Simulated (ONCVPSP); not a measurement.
**Pseudopotential generation for La: ONCV, LDA (Perdew-Wang 92)**

Do these settings give a usable potential? It is generated, then checked for transferability, scattering, ghosts and hardness.

Method: ONCVPSP 4.0.1.1 (patched build), LDA (Perdew-Wang 92), scalar-relativistic.

## 1. Settings

Typed settings, in words:

| Quantity | Value |
| --- | --- |
| element | lanthanum (La, Z = 57) |
| type | optimised norm-conserving Vanderbilt (ONCV) |
| frozen core | [Kr] |
| valence charge | 21 |
| reference configuration | 4d10 5s2 5p6 5d1 6s1 (charge +1) |
| partial waves | 5s+6s: rc 2.50 bohr, ncon 3, nbas 7, qcut 4.9 1/bohr, 3 projectors, debl 2.6 Ha; 5p: rc 2.50 bohr, ncon 4, nbas 9, qcut 4.7 1/bohr, 3 projectors, debl 2 Ha; 4d+5d: rc 1.05 bohr, ncon 4, nbas 9, qcut 14.3 1/bohr, 2 projectors; f scattering state at 0.15 Ha: rc 1.90 bohr, ncon 4, nbas 7, qcut 6.4 1/bohr, 2 projectors, debl 0.8 Ha |
| local potential | polynomial inside 0.70 bohr (lpopt 5, dvloc0 1 Ha) |
| core correction | Teter function, fcfact 2, rcfact 1.55 |

## 2. The generation run

La.dat

```
# ATOM AND REFERENCE CONFIGURATION
# atsym  z   nc   nv     iexc    psfile
  La 57.00    8    5  -001012      upf
#
#   n    l    f
    1    0    2.00
    2    0    2.00
    2    1    6.00
    3    0    2.00
    3    1    6.00
    3    2   10.00
    4    0    2.00
    4    1    6.00
    4    2   10.00
    5    0    2.00
    5    1    6.00
    5    2    1.00
    6    0    1.00
#
# PSEUDOPOTENTIAL AND OPTIMIZATION
# lmax
    3
#
#   l,   rc,      ep,       ncon, nbas, qcut
    0    2.50    0.00    3    7    4.90
    1    2.50    0.00    4    9    4.70
    2    1.05    0.00    4    9   14.30
    3    1.90    0.15    4    7    6.40
#
# LOCAL POTENTIAL
# lloc, lpopt,  rc(5),   dvloc0
    4    5    0.70    1.00
#
# VANDERBILT-KLEINMAN-BYLANDER PROJECTORs
# l, nproj, debl
    0    3    2.60
    1    3    2.00
    2    2    3.00
    3    2    0.80
#
# MODEL CORE CHARGE
# icmod, fcfact, rcfact
    3    2.00    1.55
#
# LOG DERIVATIVE ANALYSIS
# epsh1, epsh2, depsh
   -6.00    5.00    0.04
#
# OUTPUT GRID
# rlmax, drl
    6.00    0.01
#
# TEST CONFIGURATIONS
# ncnf
    4
# nvcnf
#   n    l    f
    5
    4    2   10.00
    5    0    2.00
    5    1    6.00
    5    2    1.00
    6    0    2.00
#
    5
    4    2   10.00
    5    0    2.00
    5    1    6.00
    5    2    1.00
    6    0    0.00
#
    5
    4    2   10.00
    5    0    2.00
    5    1    6.00
    5    2    0.00
    6    0    0.00
#
    5
    4    2   10.00
    5    0    2.00
    5    1    6.00
    5    2    2.00
    6    0    0.00
#
```

Launch:

```console
oncvpsp.x < La.dat > La.out
```

What the program wrote to La.out (without the consistency checks and plot data):

```text
ONCVPSP  (Optimized Norm-Conservinng Vanderbilt PSeudopotential)
scalar-relativistic version 4.0.1.1, modified

#   n    l    f        energy (Ha)
    1    0    2.00    -1.4228657E+03
    2    0    2.00    -2.2672973E+02
    2    1    6.00    -2.0333400E+02
    3    0    2.00    -4.8649895E+01
    3    1    6.00    -4.1178371E+01
    3    2   10.00    -3.0414827E+01
    4    0    2.00    -9.9854835E+00
    4    1    6.00    -7.5535178E+00
    4    2   10.00    -4.0336948E+00
    5    0    2.00    -1.6523449E+00
    5    1    6.00    -1.0414999E+00
    5    2    1.00    -3.1919522E-01
    6    0    1.00    -3.1597326E-01

Reference configufation results
  iterations    24
  all-electron total energy (Ha)   -8.48664609D+03

Begin loop to  construct optimized pseudo wave functions
and semi-local pseudopoentials for all angular momenta

   Wellstate for l =  0  n =  8
     eigenvalue =   2.2840
     asymptotic potential =   2.7840
     half-point radius =  4.2834

Calculating optimized projector #   1

 for l=   0

    Fraction of norm inside rc  0.952622
    Optimizing pswf for qcut=   4.90 a_B^-1,  ecut=  12.00 Ha
    Residual kinetic energy error=  1.29D-06 Ha

    Energy error per electron        Cutoff
         Ha          eV             Ha
         0.01000     0.27211        5.35
         0.00100     0.02721        7.79
         0.00010     0.00272        9.38
         0.00001     0.00027       10.95

Calculating optimized projector #   2

 for l=   0

    Fraction of norm inside rc  0.093663
    Optimizing pswf for qcut=   4.90 a_B^-1,  ecut=  12.00 Ha
    Residual kinetic energy error=  1.68D-06 Ha

    Energy error per electron        Cutoff
         Ha          eV             Ha
         0.01000     0.27211        4.09
         0.00100     0.02721        7.42
         0.00010     0.00272        9.37
         0.00001     0.00027       11.02

Calculating optimized projector #   3

 for l=   0

    Fraction of norm inside rc  0.138627
    Optimizing pswf for qcut=   4.90 a_B^-1,  ecut=  12.00 Ha
    Residual kinetic energy error=  1.37D-04 Ha

    Energy error per electron        Cutoff
         Ha          eV             Ha
         0.01000     0.27211        7.81
         0.00100     0.02721        9.94
         0.00010     0.00272       12.55
         0.00001     0.00027       33.39

   Wellstate for l =  1  n =  7
     eigenvalue =   0.9585
     asymptotic potential =   1.4585
     half-point radius =  4.5632

   Wellstate for l =  1  n =  8
     eigenvalue =   2.9585
     asymptotic potential =   3.4585
     half-point radius =  4.0955

Calculating optimized projector #   1

 for l=   1

    Fraction of norm inside rc  0.872352
    Optimizing pswf for qcut=   4.70 a_B^-1,  ecut=  11.04 Ha
    Residual kinetic energy error=  8.84D-06 Ha

    Energy error per electron        Cutoff
         Ha          eV             Ha
         0.01000     0.27211        3.57
         0.00100     0.02721        5.04
         0.00010     0.00272        8.55
         0.00001     0.00027       11.68

Calculating optimized projector #   2

 for l=   1

    Fraction of norm inside rc  0.147547
    Optimizing pswf for qcut=   4.70 a_B^-1,  ecut=  11.04 Ha
    Residual kinetic energy error=  9.99D-05 Ha

    Energy error per electron        Cutoff
         Ha          eV             Ha
         0.01000     0.27211        3.98
         0.00100     0.02721        6.56
         0.00010     0.00272       11.43
         0.00001     0.00027       40.11

Calculating optimized projector #   3

 for l=   1

    Fraction of norm inside rc  0.148038
    Optimizing pswf for qcut=   4.70 a_B^-1,  ecut=  11.04 Ha
    Residual kinetic energy error=  3.66D-04 Ha

    Energy error per electron        Cutoff
         Ha          eV             Ha
         0.01000     0.27211        7.78
         0.00100     0.02721       10.27
         0.00010     0.00272       16.44
         0.00001     0.00027       38.05

Calculating optimized projector #   1

 for l=   2

    Fraction of norm inside rc  0.843275
    Optimizing pswf for qcut=  14.29 a_B^-1,  ecut= 102.10 Ha
    Residual kinetic energy error=  8.88D-07 Ha

    Energy error per electron        Cutoff
         Ha          eV             Ha
         0.01000     0.27211       60.18
         0.00100     0.02721       73.68
         0.00010     0.00272       84.63
         0.00001     0.00027       93.40

Calculating optimized projector #   2

 for l=   2

    Fraction of norm inside rc  0.032839
    Optimizing pswf for qcut=  14.29 a_B^-1,  ecut= 102.10 Ha
    Residual kinetic energy error=  2.01D-07 Ha

    Energy error per electron        Cutoff
         Ha          eV             Ha
         0.01000     0.27211       46.16
         0.00100     0.02721       62.60
         0.00010     0.00272       76.32
         0.00001     0.00027       87.28

WARNING wellstate: localized bound state found for n= 4 l= 3
WARNING this state with energy -0.38530885
WARNING will be used for the first projector

   Wellstate for l =  3  n =  5
     eigenvalue =   0.4147
     asymptotic potential =   0.9147
     half-point radius =  4.1497

Calculating optimized projector #   1

 for l=   3

    Fraction of norm inside rc  0.879010
    Optimizing pswf for qcut=   6.41 a_B^-1,  ecut=  20.52 Ha
    Residual kinetic energy error=  3.92D-02 Ha

    Energy error per electron        Cutoff
         Ha          eV             Ha
         0.01000     0.27211       41.45
         0.00100     0.02721       56.45
         0.00010     0.00272       75.73

Calculating optimized projector #   2

 for l=   3

    Fraction of norm inside rc  0.100439
    Optimizing pswf for qcut=   6.41 a_B^-1,  ecut=  20.52 Ha
    Residual kinetic energy error=  2.62D-02 Ha

    Energy error per electron        Cutoff
         Ha          eV             Ha
         0.01000     0.27211       22.98
         0.00100     0.02721       44.69
         0.00010     0.00272       66.39
         0.00001     0.00027       73.54

Construct Vanderbilt / Kleinmman-Bylander projectors

B matrix Hermiticity error, ll=   0
   1   2    1.0212E-04
   1   3    3.3082E-04
   2   3   -1.0683E-04

  Orthonormal projector coefficients  2.5270E+01  2.5220E+00  7.0392E-01

B matrix Hermiticity error, ll=   1
   1   2   -1.6318E-04
   1   3    2.7876E-04
   2   3    1.2220E-04

  Orthonormal projector coefficients  1.7589E+01  2.2427E+00  4.0442E-01

B matrix Hermiticity error, ll=   2
   1   2    6.6740E-04

  Orthonormal projector coefficients  1.0779E+01  1.6946E+00

B matrix Hermiticity error, ll=   3
   1   2    1.0485E-04

  Orthonormal projector coefficients -8.8851E+00 -7.4158E+00

Model core correction analysis
  based on d2Exc/dn_idn_j

d2excae - all-electron derivatives

   -2.906022D-02   -7.739727D-03   -5.146395D-03   -1.661627D-03
   -9.100524D-04
   -7.739631D-03   -2.348125D-02   -2.093109D-02   -1.027114D-02
   -2.637957D-03
   -5.146361D-03   -2.093112D-02   -2.091447D-02   -1.358005D-02
   -4.329090D-03
   -1.661632D-03   -1.027102D-02   -1.357959D-02   -1.881128D-02
   -1.647162D-02
   -9.100595D-04   -2.637722D-03   -4.327842D-03   -1.645757D-02
   -3.023408D-02

d2excps - pseudofunction derivatives with no core correction

   -4.788908D-02   -1.423250D-02   -7.874069D-03   -2.716523D-03
   -1.712307D-03
   -1.423267D-02   -2.205635D-02   -2.035984D-02   -1.002258D-02
   -2.561385D-03
   -7.874140D-03   -2.035978D-02   -2.102266D-02   -1.354337D-02
   -4.304267D-03
   -2.716593D-03   -1.002241D-02   -1.354291D-02   -1.904758D-02
   -1.645540D-02
   -1.712353D-03   -2.561136D-03   -4.303017D-03   -1.644134D-02
   -3.022665D-02

rms 2nd derivative error    4.290111E-03

rmatch, rhocmatch    0.6367   42.4845

Teter function model core charge with specified parameters

d2excps - pseudofunction derivatives with core correction

   -3.628306D-02   -1.194952D-02   -6.949219D-03   -2.107973D-03
   -1.400631D-03
   -1.194952D-02   -2.128798D-02   -1.998522D-02   -9.915238D-03
   -2.463918D-03
   -6.949216D-03   -1.998514D-02   -2.080415D-02   -1.350583D-02
   -4.258817D-03
   -2.107989D-03   -9.915061D-03   -1.350537D-02   -1.900700D-02
   -1.644093D-02
   -1.400650D-03   -2.463665D-03   -4.257565D-03   -1.642687D-02
   -3.021405D-02

rms 2nd derivative error    2.019730E-03

Pseudoatom total energy -187.069348

Diagnostic tests using Vanderbilt-Kleinman-Bylander pseudopotentials
  1 or more projectors used as specified by nproj input data

   l    rcore       rmatch      e in        delta e   norm test  slope test

   0   2.5052707   2.5813362  -1.6523449   0.0000043   1.0001194   1.0001165
   0   2.5052707   2.5813362  -0.3159733   0.0000026   1.0000311   1.0000138
   0   2.5052707   2.5813362   2.2840267  -0.0000001   1.0002797   1.0002797

   1   2.5052707   2.5813362  -1.0414999  -0.0000006   1.0000794   1.0000840
   1   2.5052707   2.5813362   0.9585001   0.0000186   1.0001674   1.0001674
   1   2.5052707   2.5813362   2.9585001   0.0000098   1.0002837   1.0002837

   2   1.0523191   1.0842698  -4.0336948   0.0000082   1.0003081   1.0003709
   2   1.0523191   1.0842698  -0.3191952   0.0000460   1.0003031   1.0002441

   3   1.9026002   1.9603673  -0.3853088  -0.0000025   1.0001549   1.0001507
   3   1.9026002   1.9603673   0.4146912   0.0000116   1.0002804   1.0002804

 Testing for bound ghosts
   n   l    E NL Schr. Eq   E Basis Diag.   E Cutoff

       0                      -18.198119     42.17  WARNING - GHOST(-)
   1   0       -1.652341       -1.652333     42.17
   2   0       -0.315971       -0.305971     42.17

       1                       -6.404782     79.86  WARNING - GHOST(-)
   2   1       -1.041501       -1.041498     79.86

   3   2       -4.033687       -4.033638    401.26
   4   2       -0.319149        0.025243    401.26

   4   3       -0.385311       -0.384833     81.96

 Testing for highly-localized positive-energy ghosts
       l    <radius>/rc     E Basis Diag.   E Cutoff

       0        0.374804        4.708251     42.17  WARNING - GHOST(+)

Test configuration 0

   n   l     f        eae           eps        diff
   1   0  2.0000-1422.86569112
   2   0  2.0000 -226.72973320
   2   1  6.0000 -203.33400137
   3   0  2.0000  -48.64989461
   3   1  6.0000  -41.17837119
   3   2 10.0000  -30.41482674
   4   0  2.0000   -9.98548351
   4   1  6.0000   -7.55351775
   4   2 10.0000   -4.03369482   -4.03368665    8.16D-06
   5   0  2.0000   -1.65234494   -1.65234064    4.30D-06
   5   1  6.0000   -1.04149987   -1.04150051   -6.42D-07
   5   2  1.0000   -0.31919522   -0.31914917    4.60D-05
   6   0  1.0000   -0.31597326   -0.31597069    2.57D-06

    Total energies and differences
      AE_ref= -8.48664609D+03  AE_tst= -8.48664609D+03  dif=  0.00D+00
      PS_ref= -1.87069348D+02  PS_tst= -1.87069348D+02  dif=  1.42D-13
      PSP excitation error= -1.42D-13

Test configuration 1

   n   l     f        eae           eps        diff
   1   0  2.0000-1422.64643544
   2   0  2.0000 -226.51120768
   2   1  6.0000 -203.11544790
   3   0  2.0000  -48.43135200
   3   1  6.0000  -40.95983079
   3   2 10.0000  -30.19632039
   4   0  2.0000   -9.76725850
   4   1  6.0000   -7.33535285
   4   2 10.0000   -3.81567824   -3.81475605    9.22D-04
   5   0  2.0000   -1.43585263   -1.43554374    3.09D-04
   5   1  6.0000   -0.82606748   -0.82600383    6.36D-05
   5   2  1.0000   -0.11774910   -0.11773209    1.70D-05
   6   0  2.0000   -0.14012889   -0.14011508    1.38D-05

    Total energies and differences
      AE_ref= -8.48664609D+03  AE_tst= -8.48687239D+03  dif= -2.26D-01
      PS_ref= -1.87069348D+02  PS_tst= -1.87295666D+02  dif= -2.26D-01
      PSP excitation error=  2.36D-05

Test configuration 2

   n   l     f        eae           eps        diff
   1   0  2.0000-1423.12150681
   2   0  2.0000 -226.98449217
   2   1  6.0000 -203.58879519
   3   0  2.0000  -48.90456942
   3   1  6.0000  -41.43304208
   3   2 10.0000  -30.66946812
   4   0  2.0000  -10.23942018
   4   1  6.0000   -7.80733226
   4   2 10.0000   -4.28722561   -4.28879306   -1.57D-03
   5   0  2.0000   -1.90249656   -1.90303362   -5.37D-04
   5   1  6.0000   -1.28919513   -1.28932371   -1.29D-04
   5   2  1.0000   -0.54617295   -0.54612054    5.24D-05

    Total energies and differences
      AE_ref= -8.48664609D+03  AE_tst= -8.48623645D+03  dif=  4.10D-01
      PS_ref= -1.87069348D+02  PS_tst= -1.86659625D+02  dif=  4.10D-01
      PSP excitation error= -8.21D-05

Test configuration 3

   n   l     f        eae           eps        diff
   1   0  2.0000-1423.51350775
   2   0  2.0000 -227.38042254
   2   1  6.0000 -203.98447039
   3   0  2.0000  -49.29823269
   3   1  6.0000  -41.82670350
   3   2 10.0000  -31.06370513
   4   0  2.0000  -10.62917085
   4   1  6.0000   -8.19667174
   4   2 10.0000   -4.67584878   -4.67676493   -9.16D-04
   5   0  2.0000   -2.27507745   -2.27535789   -2.80D-04
   5   1  6.0000   -1.65059534   -1.65022292    3.72D-04

    Total energies and differences
      AE_ref= -8.48664609D+03  AE_tst= -8.48553467D+03  dif=  1.11D+00
      PS_ref= -1.87069348D+02  PS_tst= -1.85957934D+02  dif=  1.11D+00
      PSP excitation error=  8.02D-06

Test configuration 4

   n   l     f        eae           eps        diff
   1   0  2.0000-1422.79036878
   2   0  2.0000 -226.65074510
   2   1  6.0000 -203.25523730
   3   0  2.0000  -48.57183952
   3   1  6.0000  -41.10031810
   3   2 10.0000  -30.33643546
   4   0  2.0000   -9.90837237
   4   1  6.0000   -7.47645193
   4   2 10.0000   -3.95659767   -3.95840268   -1.81D-03
   5   0  2.0000   -1.57961826   -1.58041121   -7.93D-04
   5   1  6.0000   -0.97366825   -0.97406863   -4.00D-04
   5   2  2.0000   -0.27058148   -0.27053318    4.83D-05

    Total energies and differences
      AE_ref= -8.48664609D+03  AE_tst= -8.48664071D+03  dif=  5.38D-03
      PS_ref= -1.87069348D+02  PS_tst= -1.87063813D+02  dif=  5.54D-03
      PSP excitation error= -1.52D-04
```

Wall time 8.4 s (1 thread of Neoverse-N1, shared host).

The projector energies used in the f channel were -0.385, 0.415 Ha; the program set a typed value aside.

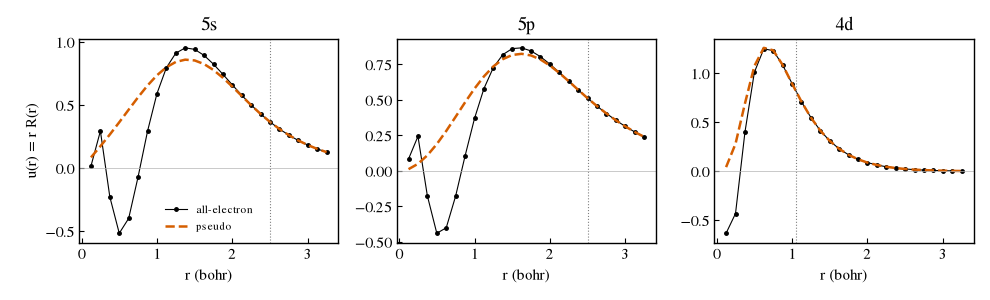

All-electron and pseudo partial waves (5s, 5p, 4d), with the matching radii dotted. The curves join 26 sampled radii, too few to resolve the innermost nodes.

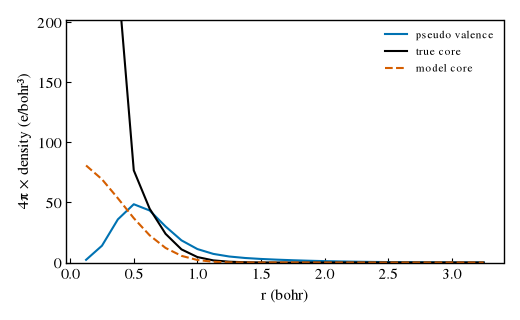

Valence density, true core and model core. The true core is left out near the nucleus, where the program caps it.

## 3. The configuration tests of the same run

Excitation and ionisation energies from 4d10 5s2 5p6 5d1 6s1, with the error of the potential.

| valence configuration | charge | ΔE all-electron (eV) | error AE − PS (meV) |
| --- | --- | --- | --- |
| 4d10 5s2 5p6 5d1 6s2 | 0 | -6.158 | +0.6 |
| 4d10 5s2 5p6 5d1 6s0 | +2 | 11.147 | -2.2 |
| 4d10 5s2 5p6 5d0 6s0 | +3 | 30.243 | +0.2 |
| 4d10 5s2 5p6 5d2 6s0 | +1 | 0.146 | -4.1 |

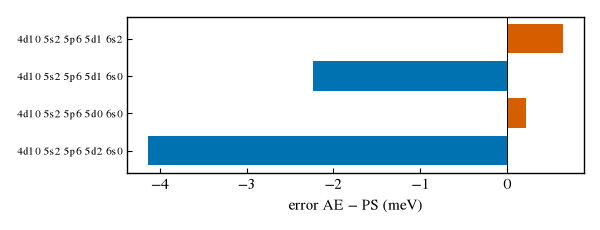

Error of the potential in each test configuration.

## 4. Logarithmic derivatives

Taken from the files of the generation run. The phase is arctan(r·R′/R) of the radial function R, unwrapped, with energies in Ha. A pole is an energy at which the radial function vanishes at the test radius. The pseudo phase is shifted by a multiple of π to meet the all-electron one at the reference energy. Levels narrower than the energy grid can be missing from the poles. The last column is the largest difference on the grid between −0.5 and +0.5 Ha.

```tsv
channel	radius (bohr)	reference (Ha)	poles AE	poles PS	window around the reference with phases within 0.05 rad (Ha)	largest difference near zero (rad)
s	2.54	-0.32	-1.46, 2.66	-1.46, 2.66, 4.71	below 4.3	0.000
p	2.54	-1.04	-0.69, 3.46	-0.69, 3.46	the whole range	0.000
d	1.06	-0.32	-1.97	-1.97	the whole range	0.000
f	1.93	-0.39	-0.13, 4.33	-0.13, 2.81	below 1.2	0.000
```

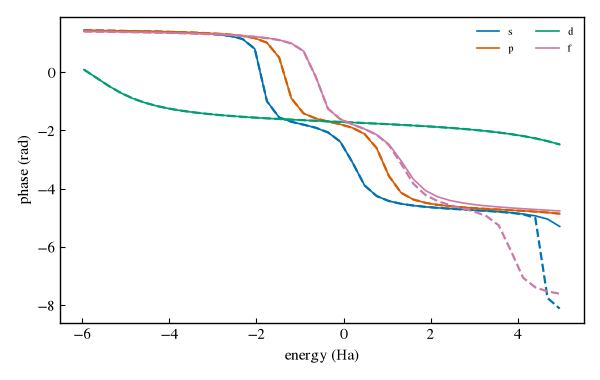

All-electron (solid) and pseudo (dashed) phases against energy.

## 5. Convergence and ghost test

From the same output: the cutoffs (Ha) at which the residual kinetic energy of the hardest occupied pseudo-wave falls to 1 and 0.1 mHa per electron are 74 Ha and 85 Ha.

The program's own ghost test: GHOST(-) flagged for s at -495.2 eV, p at -174.3 eV; GHOST(+) flagged for s at 128.1 eV.

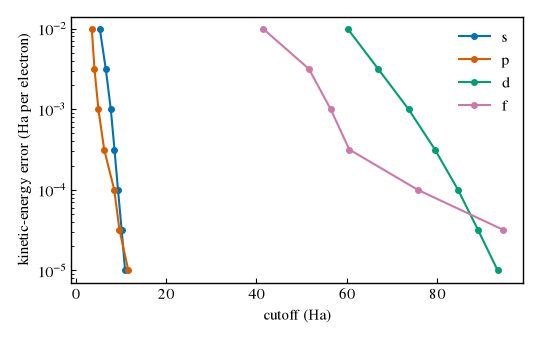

Convergence profile of the first projector's wave in each channel.

## 6. Outcome

```
                                                quantity                               value
  cutoffs for 1 and 0.1 mHa per electron, occupied waves                     74 Ha and 85 Ha
                                            bound ghosts    s at -495.20 eV, p at -174.28 eV
                                          GHOST(+) flags                         s at 128 eV
                            largest test error (AE − PS)  -4.1 meV, for 4d10 5s2 5p6 5d2 6s0
largest phase difference near zero energy, channels read                           0.000 rad
 rms error of d²Exc/dn², without and with the model core                   4.29 and 2.02 mHa
                 projector energies reset by the program                 f: -0.385, 0.415 Ha
```

What this shows: It has a bound ghost (s, p), a state that the atom doesn't have, and that rules the file out. By total energies transferability is very good: the largest error is 4.1 meV on 0.1 eV, for 4d10 5s2 5p6 5d2 6s0. Atomic tests can pass in spite of a ghost, since they solve only for the levels asked. The potential is very hard: the looser tolerance needs 74 Ha. At the looser tolerance the 4d wave is the slowest; 5d needs 63 Ha. Near zero energy the phases of the channels with partial waves agree within 0.001 rad. The program also flags highly localised states, GHOST(+) (s).
